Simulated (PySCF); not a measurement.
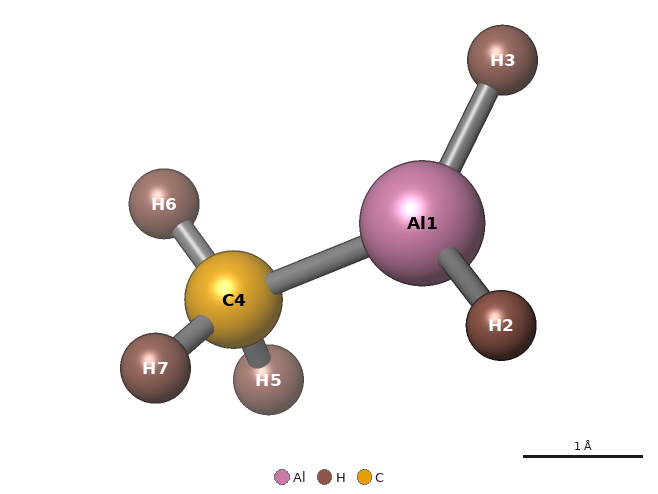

Orthographic view. Atoms fade into the background with distance from the viewer. Computed geometry: PBE0-D3(BJ)/def2-SVP optimisation. No frequency run is at hand to confirm it as a minimum.

Write a Z-matrix (Å, degrees) in the order of the atom numbers, with these reference atoms: 2 to 1; 3 to 1, 2; 4 to 1, 3, 2; 5 to 4, 1, 3; 6 to 4, 5, 1; 7 to 4, 6, 5.

```
Al 
H    1   1.594
H    1   1.594   2   118.6
C    1   1.956   3   120.9   2  -178.6
H    4   1.106   1   109.5   3    94.0
H    4   1.101   5   106.7   1   122.5
H    4   1.102   6   108.5   5  -114.3
```

The PBE0-D3(BJ)/def2-SVP geometry optimisation behind this (7 atoms in its input) needed 4.3 s on one thread (processor not recorded).
